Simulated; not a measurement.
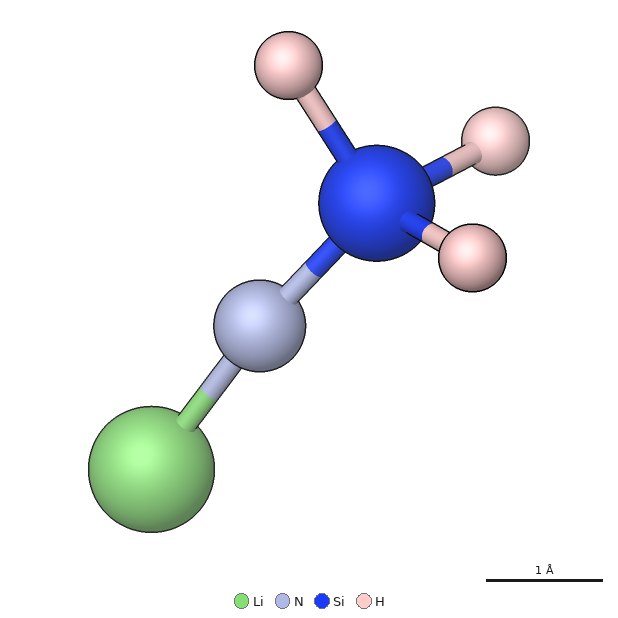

The picture comes from a calculation with the program.

Ball-and-stick drawing of a structure.

State: neutral, doublet. Geometry: atoms displaced at random (about 0.07 Å) from a stationary point of GFN2-xTB.

Identify the structure.

The molecule is H3LiNSi. Its SMILES string is `[Li][N][SiH3]`. Among its groups: Si–H bond, Si–N bond. It is an open-shell species. Coordination: 1 N linear; 1 Si tetrahedral.

The CCSD(T)/def2-TZVPP run behind this (6 atoms in its input) took 1.9 min (wall time) on 4 threads (processor not recorded). The program was a development build.
